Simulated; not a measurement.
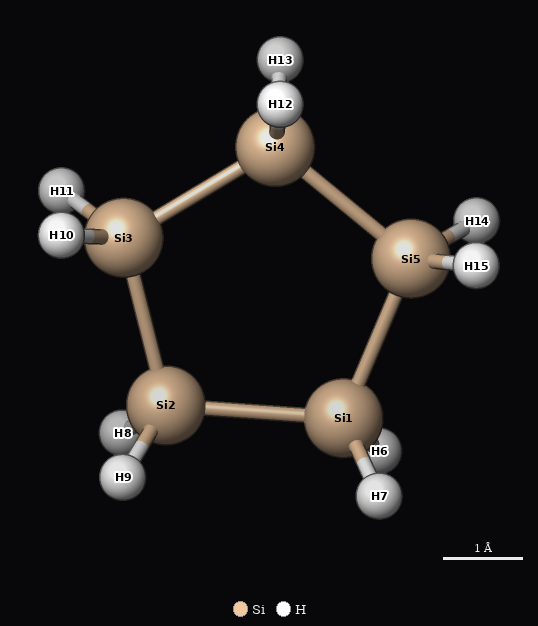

Figure 1. The structure as given in the input (ball-and-stick view, seen at a tilt; atoms are numbered from 1 in the order of the input).

# Geometry relaxation, with input and output: Si₅H₁₀ (charge +1) (part 1 of 2)

The run: geometry relaxation of Si₅H₁₀, charge +1, multiplicity 2. Method and program: HF/STO-3G, UHF.

The geometry was optimised with HF/STO-3G. Figures and captions count atoms from 1; the log counts them from 0 in places.

**Output**
```
The last accepted step is kept in runs//last_step.txt (removed where the run ends without a failure and the disk answers)
Functional definition: HF
  name "HF"
  exchange = exact_x
  correlation = 0
703 factors; integrals over basis functions are off by at most 9.9e-6 eV
mean field evaluation 1: about -39011.4059 eV, gradient 1.1e1 eV
mean field evaluation 2: about -39011.4627 eV, gradient 1.1e1 eV
mean field evaluation 4: about -39012.6112 eV, gradient 8.9e-1 eV
mean field evaluation 8: about -39012.6620 eV, gradient 1.6e-2 eV
mean field evaluation 16: about -39012.6616 eV, gradient 2.0e-5 eV
mean field evaluation 32: about -39012.6405 eV, gradient 4.1e-1 eV
mean field evaluation 64: about -39012.6609 eV, gradient 1.6e-3 eV
mean field evaluation 96: about -39012.6610 eV, gradient 3.0e-3 eV
mean field evaluation 128: about -39011.2125 eV, gradient 6.4e-1 eV
mean field evaluation 160: about -39012.6611 eV, gradient 2.5e-9 eV
mean field evaluation 192: about -39012.6615 eV, gradient 1.4e-3 eV
mean field -39012.66157296 eV, -1433.6888690744 hartree, gradient 3.1e-9 eV, S^2 0.761828; 2 other end points of the search recorded, 0 dependent functions left out
the calculation of the forces begins
reference -39012.66157296 eV, -1433.6888690744 hartree; 40, 39 occupied and 15, 16 virtual orbitals, 703 factors
relax step   1: F+E_penalty+E_count = -39012.66157296 eV  Δ(F+E_penalty+E_count) = +0.000e0 eV  max|allowed force component| = 3.334e0 eV/Å  Δτ_max = 0.0000 Å  (407 SCF iters, accepted)
these checks for a lower state are left out or cut short: starts, cluster_reference, orbital_swaps, neighbouring_geometries, increment
703 factors; integrals over basis functions are off by at most 2.8e-5 eV
mean field -39013.12577099 eV, -1433.7059280375 hartree, gradient 2.3e-5 eV, S^2 0.763133; 1 other end points of the search recorded, 0 dependent functions left out
[... from here on the field's lines of each further geometry are left out, up to the last ...]
relax step   2: F+E_penalty+E_count = -39013.12577099 eV  Δ(F+E_penalty+E_count) = -4.642e-1 eV  max|allowed force component| = 1.967e0 eV/Å  Δτ_max = 0.1973 Å  (39 SCF iters, accepted)
relax step   3: F+E_penalty+E_count = -39013.39360145 eV  Δ(F+E_penalty+E_count) = -2.678e-1 eV  max|allowed force component| = 4.255e-1 eV/Å  Δτ_max = 0.1137 Å  (31 SCF iters, accepted)
relax step   4: F+E_penalty+E_count = -39013.42386340 eV  Δ(F+E_penalty+E_count) = -3.026e-2 eV  max|allowed force component| = 1.483e-1 eV/Å  Δτ_max = 0.0676 Å  (33 SCF iters, accepted)
relax step   5: F+E_penalty+E_count = -39013.42677830 eV  Δ(F+E_penalty+E_count) = -2.915e-3 eV  max|allowed force component| = 3.414e-2 eV/Å  Δτ_max = 0.0139 Å  (29 SCF iters, accepted)
relax step   6: F+E_penalty+E_count = -39013.42696417 eV  Δ(F+E_penalty+E_count) = -1.859e-4 eV  max|allowed force component| = 3.784e-2 eV/Å  Δτ_max = 0.0024 Å  (27 SCF iters, accepted)
relax step   7: F+E_penalty+E_count = -39013.42794670 eV  Δ(F+E_penalty+E_count) = -9.825e-4 eV  max|allowed force component| = 1.102e-1 eV/Å  Δτ_max = 0.0102 Å  (26 SCF iters, accepted)
relax step   8: F+E_penalty+E_count = -39013.43065713 eV  Δ(F+E_penalty+E_count) = -2.710e-3 eV  max|allowed force component| = 1.956e-1 eV/Å  Δτ_max = 0.0127 Å  (33 SCF iters, accepted)
relax step   9: F+E_penalty+E_count = -39013.43790396 eV  Δ(F+E_penalty+E_count) = -7.247e-3 eV  max|allowed force component| = 3.081e-1 eV/Å  Δτ_max = 0.0208 Å  (33 SCF iters, accepted)
relax step  10: F+E_penalty+E_count = -39013.45153878 eV  Δ(F+E_penalty+E_count) = -1.363e-2 eV  max|allowed force component| = 3.794e-1 eV/Å  Δτ_max = 0.0264 Å  (33 SCF iters, accepted)
relax step  11: F+E_penalty+E_count = -39013.46927713 eV  Δ(F+E_penalty+E_count) = -1.774e-2 eV  max|allowed force component| = 3.697e-1 eV/Å  Δτ_max = 0.0248 Å  (32 SCF iters, accepted)
relax step  12: F+E_penalty+E_count = -39013.36186013 eV  Δ(F+E_penalty+E_count) = +1.074e-1 eV  max|allowed force component| = 2.700e0 eV/Å  Δτ_max = 0.1906 Å  (34 SCF iters, rejected (line search))
relax step  13: F+E_penalty+E_count = -39013.48980305 eV  Δ(F+E_penalty+E_count) = -2.053e-2 eV  max|allowed force component| = 3.925e-1 eV/Å  Δτ_max = 0.0953 Å  (30 SCF iters, accepted)
relax step  14: F+E_penalty+E_count = -39013.52043110 eV  Δ(F+E_penalty+E_count) = -3.063e-2 eV  max|allowed force component| = 1.294e-1 eV/Å  Δτ_max = 0.0416 Å  (25 SCF iters, accepted)
relax step  15: F+E_penalty+E_count = -39013.52064995 eV  Δ(F+E_penalty+E_count) = -2.188e-4 eV  max|allowed force component| = 1.303e-1 eV/Å  Δτ_max = 0.0283 Å  (25 SCF iters, accepted)
relax step  16: F+E_penalty+E_count = -39013.52508651 eV  Δ(F+E_penalty+E_count) = -4.437e-3 eV  max|allowed force component| = 7.574e-2 eV/Å  Δτ_max = 0.0239 Å  (25 SCF iters, accepted)
relax step  17: F+E_penalty+E_count = -39013.52560283 eV  Δ(F+E_penalty+E_count) = -5.163e-4 eV  max|allowed force component| = 1.568e-2 eV/Å  Δτ_max = 0.0098 Å  (27 SCF iters, accepted)
the calculation of the forces begins
reference -39013.52561956 eV, -1433.7206222016 hartree; 40, 39 occupied and 15, 16 virtual orbitals, 703 factors
relax step  18: F+E_penalty+E_count = -39013.52561956 eV  Δ(F+E_penalty+E_count) = -1.674e-5 eV  max|allowed force component| = 1.877e-3 eV/Å  Δτ_max = 0.0012 Å  (26 SCF iters, accepted)
```

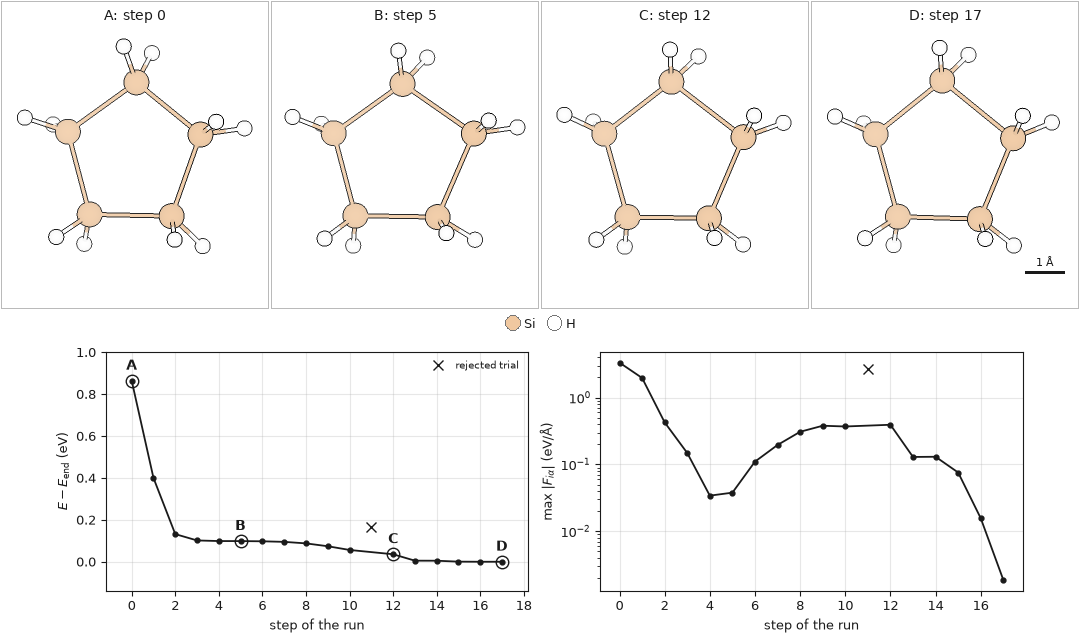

Figure 2. Frames of the relaxation (ball-and-stick view, seen at a tilt) above the curves, on which the letters mark them (the first geometry is step 0 here and step 1 in the log).

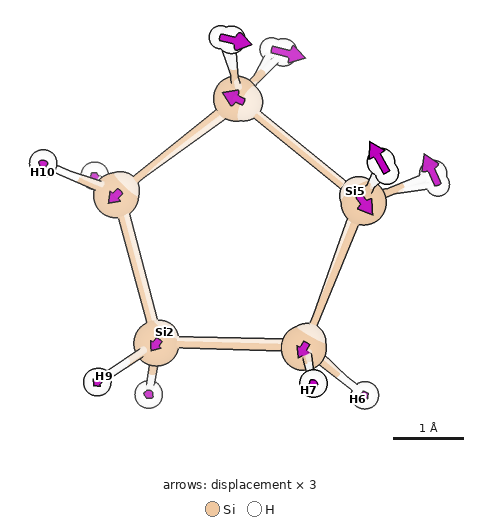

Figure 3. Start (faint) and end (solid) with the displacements as pink arrows, magnified 3 times (ball-and-stick view, seen at a tilt). The two geometries are laid on each other by the best rigid fit. The energy falls by 0.864 eV in 17 geometry steps. The largest force component goes from 3.3 to 0.0019 eV/Å. The line search rejected the trial step at point 11 (counted from 0) and went back. The largest moves after the best rigid fit, 0.18 Å, are those of H12, H13, H14 and H15. Largest moves by element: H 0.18 Å, Si 0.12 Å. Among the contacts that change: Si4–Si5 2.255 → 2.497 Å, Si1–Si5 2.255 → 2.280 Å. Among the angles that change: Si4–Si5–H14 110.6° → 98.8°, Si1–Si5–H14 110.6° → 119.8°, Si5–Si1–H6 110.6° → 104.2°. (Atoms are counted from 1 in the order of the input.)

```
703 factors; integrals over basis functions are off by at most 1.9e-5 eV
mean field -39013.52561956 eV, -1433.7206222016 hartree, gradient 2.6e-5 eV, S^2 0.755292; 1 other end points of the search recorded, 0 dependent functions left out
the calculation of the forces begins
reference -39013.52561956 eV, -1433.7206222016 hartree; 40, 39 occupied and 15, 16 virtual orbitals, 703 factors
Total energy: -39013.52561956 eV, -1433.7206222016 hartree
Atom 0 at    -1.309045     1.231241     0.779192 Å, force     0.000091    -0.000369     0.000611 eV/Å
Atom 1 at     0.233356     0.102756     1.976642 Å, force     0.000704     0.001122    -0.001877 eV/Å
Atom 2 at     1.470776    -1.158496     0.575049 Å, force    -0.000603    -0.000024     0.000551 eV/Å
Atom 3 at     0.768025    -0.889661    -1.577561 Å, force     0.001178    -0.001706     0.000598 eV/Å
Atom 4 at    -1.125859     0.730976    -1.438035 Å, force    -0.001712     0.000430    -0.000246 eV/Å
Atom 5 at    -1.150695     2.645684     0.831250 Å, force    -0.000170    -0.000004    -0.000865 eV/Å
Atom 6 at    -2.651694     0.884391     1.103959 Å, force     0.000063     0.000206    -0.000398 eV/Å
Atom 7 at     1.077022     1.026351     2.654670 Å, force    -0.000151    -0.000443     0.000218 eV/Å
Atom 8 at    -0.419662    -0.737507     2.921122 Å, force     0.000071    -0.000253    -0.000643 eV/Å
Atom 9 at     1.350355    -2.558405     0.807800 Å, force     0.000176    -0.000327    -0.000014 eV/Å
Atom 10 at     2.846725    -0.792469     0.539734 Å, force    -0.000007    -0.000028     0.000016 eV/Å
Atom 11 at     0.092303    -1.957800    -2.241718 Å, force     0.000303     0.000675    -0.000101 eV/Å
Atom 12 at     1.589793    -0.185986    -2.509301 Å, force    -0.000609     0.000191     0.000389 eV/Å
Atom 13 at    -0.637676     1.715279    -2.349907 Å, force    -0.000587    -0.000495     0.000988 eV/Å
Atom 14 at    -2.133723    -0.056366    -2.072886 Å, force     0.001254     0.001023     0.000772 eV/Å
Dipole moment:    -0.064093    -0.028337    -0.539935 e Å
```

**Trajectory as extended XYZ (Å, eV, eV/Å), 18 frames, from step=1 to step=18**
```
15
Properties=species:S:1:pos:R:3:forces:R:3 step=1 energy=-39012.66157
Si   -1.3115    1.2191    0.6880    0.1661   0.3790   3.3341
Si    0.2234    0.0992    1.9026    0.8300  -0.6768   0.1933
Si    1.4522   -1.1547    0.4875    0.0602   0.1191   1.1115
Si    0.6728   -0.8144   -1.6011    2.5884  -2.1063   0.5374
Si   -1.0369    0.6507   -1.4768   -1.6412   1.0340  -2.2767
H    -1.1566    2.6252    0.8595   -0.0095   0.1606  -0.6869
H    -2.6287    0.8985    1.1267   -0.2630  -0.1356  -0.6427
H     1.0558    1.0078    2.6182   -0.1266   0.2402  -0.2109
H    -0.4126   -0.7233    2.8770   -0.2855   0.0504  -0.1822
H     1.3651   -2.5337    0.8359   -0.2103  -0.0295  -0.2768
H     2.8298   -0.8001    0.5714   -0.0499   0.1605  -0.3046
H     0.2388   -2.0420   -2.1797   -0.6278   0.2380  -0.2240
H     1.7044   -0.3095   -2.4444   -0.3752   0.5351  -0.2690
H    -0.7657    1.8049   -2.2672    0.0368   0.0924  -0.0633
H    -2.2304    0.0724   -1.9977   -0.0925  -0.0612  -0.0393
15
Properties=species:S:1:pos:R:3:forces:R:3 step=2 energy=-39013.12577
Si   -1.2359    1.1788    0.8400   -1.4493   1.0246  -1.3255
Si    0.3177    0.0360    2.0140   -0.7862   0.7849   0.7538
Si    1.5267   -1.1973    0.6216    0.6799  -0.7221  -0.9528
Si    0.7823   -0.8897   -1.4891   -0.8371   0.4051  -1.9672
Si   -1.0554    0.6626   -1.5007    0.1714  -0.1035   0.2729
H    -1.1594    2.6387    0.6641    0.2108  -1.1974   0.4019
H    -2.6714    0.8650    0.9377    1.2674   0.0382   0.2112
H     1.0580    1.0750    2.6645    0.0503  -0.4222   0.0486
H    -0.4703   -0.7278    2.9339    0.4244   0.0218  -0.0178
H     1.3769   -2.6096    0.8093    0.1727   0.2935   0.2764
H     2.9016   -0.8048    0.5345   -0.2123  -0.1632   0.3463
H     0.0718   -1.9482   -2.2265    0.6762   0.6408   0.8819
H     1.5771   -0.1693   -2.4980   -0.3715  -0.5976   1.0694
H    -0.7712    1.8190   -2.2885    0.0022  -0.0011   0.0005
H    -2.2484    0.0717   -2.0168    0.0013  -0.0018   0.0004
15
Properties=species:S:1:pos:R:3:forces:R:3 step=3 energy=-39013.39360
Si   -1.2191    1.1494    0.7410   -0.3574   0.3249   0.1400
Si    0.3043    0.0470    2.0101   -0.0523   0.0623   0.1180
Si    1.5264   -1.1998    0.6035    0.1020  -0.0960  -0.0642
Si    0.7046   -0.8221   -1.4778    0.1643  -0.2043  -0.4255
Si   -1.1169    0.7010   -1.5882    0.0820  -0.0494   0.1302
H    -1.0886    2.5768    0.6611   -0.0058  -0.2268   0.0379
H    -2.5993    0.8048    0.9345    0.2253   0.0453  -0.0029
H     1.0996    1.0173    2.6915   -0.1216  -0.0457  -0.0846
H    -0.4032   -0.7546    2.9562    0.0107   0.1098  -0.1070
H     1.4041   -2.5953    0.8801   -0.0037   0.1292  -0.0912
H     2.9031   -0.8210    0.6100   -0.1397  -0.0320  -0.0666
H     0.0614   -1.9243   -2.1354    0.1119   0.1553   0.1185
H     1.5657   -0.1466   -2.4068   -0.1143  -0.1107   0.1593
H    -0.8322    1.8575   -2.3756    0.0788   0.0038   0.0637
H    -2.3097    0.1098   -2.1040    0.0199  -0.0658   0.0745
15
Properties=species:S:1:pos:R:3:forces:R:3 step=4 energy=-39013.42386
Si   -1.2515    1.1806    0.7662    0.0577  -0.0259   0.1483
Si    0.2868    0.0590    1.9917   -0.0277   0.0204  -0.0204
Si    1.5143   -1.1934    0.5789   -0.0142   0.0084  -0.0262
Si    0.7280   -0.8479   -1.5162    0.1339  -0.0999   0.0869
Si   -1.0874    0.6825   -1.5462   -0.0618   0.0455  -0.0423
H    -1.1148    2.6001    0.7025   -0.0033  -0.0061  -0.0444
H    -2.6204    0.8343    0.9753   -0.0014  -0.0035  -0.0447
H     1.0700    1.0356    2.6697    0.0103  -0.0289  -0.0070
H    -0.4294   -0.7325    2.9338    0.0286  -0.0069  -0.0102
H     1.3917   -2.5872    0.8424    0.0001   0.0213   0.0191
H     2.8874   -0.8168    0.5729   -0.0180  -0.0001   0.0224
H     0.0978   -1.9541   -2.1620   -0.0371   0.0298  -0.0107
H     1.5969   -0.1820   -2.4324   -0.0371   0.0300  -0.0106
H    -0.7904    1.8412   -2.3252   -0.0288  -0.0084  -0.0276
H    -2.2790    0.0804   -2.0514   -0.0011   0.0243  -0.0326
15
Properties=species:S:1:pos:R:3:forces:R:3 step=5 energy=-39013.42678
Si   -1.2468    1.1770    0.7682    0.0028  -0.0041  -0.0112
Si    0.2897    0.0570    1.9951   -0.0235   0.0185  -0.0095
Si    1.5163   -1.1944    0.5835   -0.0054   0.0016  -0.0193
Si    0.7293   -0.8480   -1.5101    0.0230  -0.0195  -0.0005
Si   -1.0907    0.6847   -1.5499   -0.0142   0.0170   0.0341
H    -1.1117    2.5960    0.6905    0.0014  -0.0043   0.0017
H    -2.6176    0.8298    0.9633    0.0046  -0.0001   0.0012
H     1.0768    1.0299    2.6727    0.0072  -0.0074   0.0015
H    -0.4223   -0.7378    2.9367    0.0086  -0.0056   0.0012
H     1.3930   -2.5867    0.8512    0.0012   0.0012   0.0073
H     2.8884   -0.8166    0.5818    0.0001   0.0000   0.0076
H     0.0873   -1.9452   -2.1598   -0.0025   0.0048   0.0017
H     1.5868   -0.1727   -2.4303   -0.0049   0.0022   0.0022
H    -0.7970    1.8416   -2.3329   -0.0016  -0.0051  -0.0085
H    -2.2817    0.0853   -2.0599    0.0034   0.0008  -0.0094
15
Properties=species:S:1:pos:R:3:forces:R:3 step=6 energy=-39013.42696
Si   -1.2472    1.1774    0.7683    0.0015  -0.0056  -0.0290
Si    0.2890    0.0575    1.9945   -0.0101   0.0078  -0.0043
Si    1.5159   -1.1940    0.5832   -0.0032   0.0032   0.0035
Si    0.7299   -0.8485   -1.5104    0.0221  -0.0194  -0.0058
Si   -1.0910    0.6850   -1.5489   -0.0270   0.0284   0.0378
H    -1.1118    2.5962    0.6906    0.0014  -0.0008   0.0052
H    -2.6178    0.8300    0.9635    0.0018   0.0000   0.0052
H     1.0785    1.0282    2.6725    0.0031  -0.0019   0.0012
H    -0.4204   -0.7392    2.9364    0.0025  -0.0025   0.0012
H     1.3927   -2.5858    0.8532    0.0005  -0.0016  -0.0001
H     2.8879   -0.8160    0.5838    0.0016  -0.0003  -0.0003
H     0.0863   -1.9445   -2.1603   -0.0031   0.0014  -0.0005
H     1.5858   -0.1718   -2.4307   -0.0020   0.0029  -0.0006
H    -0.7970    1.8403   -2.3343    0.0055  -0.0057  -0.0068
H    -2.2807    0.0853   -2.0614    0.0055  -0.0058  -0.0067
```

Cost: the run behind this (15 atoms in its input) needed 46 s on one thread of Arm Neoverse V1. The command was `dft run job.yaml --threads 1 --pin off --max-ram 3480MiB --events-out events.jsonl --progress --plain --runs-dir runs`. The host was shared, so the time is rough. The program was a development build.
